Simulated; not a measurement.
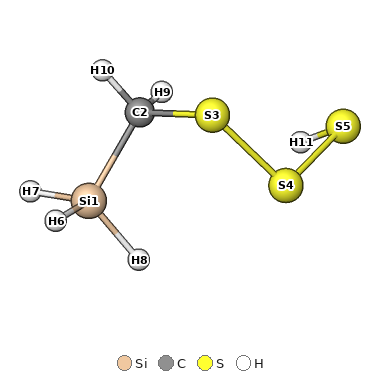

The system is CH₆S₃Si, SMILES [SiH3]CSSS; the picture shows the reference structure. 
- Coordinates scanned: (1) angle S3–S4–S5 (carried through 180); (2) change of the bonds S4–S3, S4–S5, all alike.
- Nothing is relaxed (all other coordinates rigid).
- The scan uses a 9 × 9 grid.
- Points are written as (first, second).
- All energies are given in kJ/mol relative to the lowest grid point.
- Energies and slopes of some neighbouring points disagree (a jump in structure or state, or too coarse a mesh).
- The calculation used RKS PBE0-D4/def2-SVP.

Its coordinates:

```xyz
11

Si   -1.4319    0.4138    0.8020
C     0.2719    0.9516    0.1726
S     1.6602   -0.0032    0.8634
S     1.3704   -1.8807    0.0758
S     2.0999   -1.8220   -1.8743
H    -1.4754    0.5748    2.2849
H    -2.4800    1.2799    0.1770
H    -1.6982   -1.0081    0.4420
H     0.3449    0.9452   -0.9276
H     0.4682    1.9899    0.4920
H     0.9354   -1.4981   -2.4873
```

Range: angle S3–S4–S5 (carried through 180) from 88.5 to 271.5°; change of the bonds S4–S3, S4–S5, all alike from −0.228 to 0.352 Å.

> Predict the map.

The lowest grid point is at (248.7°, −0.010 Å). Some other grid points that lie below all their computed neighbours, which need not make them true minima: (111.3°, −0.010 Å) (0.6 kJ/mol higher). The highest grid point, (180.0°, −0.228 Å), lies 492 kJ/mol above the lowest.

```tsv
second ↓, first →	88.5	111.3	134.2	157.1	180.0	202.9	225.8	248.7	271.5
0.352	129	125	165	232	278	223	160	123	132
0.279	95	88	130	204	258	196	125	86	99
0.207	67	54	100	182	246	174	95	53	71
0.135	46	26	76	167	243	159	71	25	51
0.062	36	7	60	162	253	154	55	6	42
−0.010	41	1	56	170	280	162	52	0	48
−0.083	67	13	71	197	332	189	66	13	76
−0.155	123	50	110	247	413	239	105	51	134
−0.228	220	124	184	330	492	323	179	126	233
```

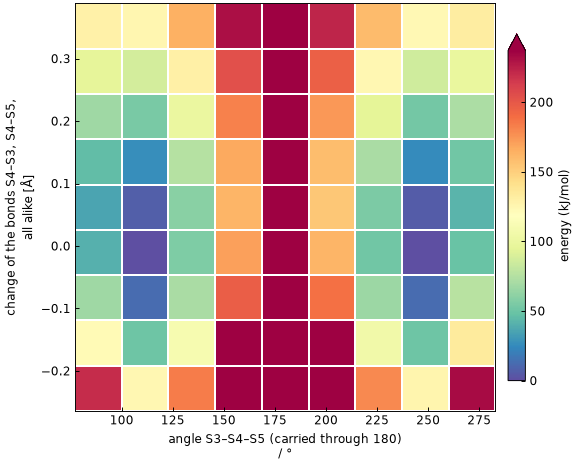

Drawn: one coloured cell a grid point, one colour for all values above the top of the scale.

Time for the 81 points that were run: 9.9 min on 1 thread of Arm Neoverse V2 (shared host).
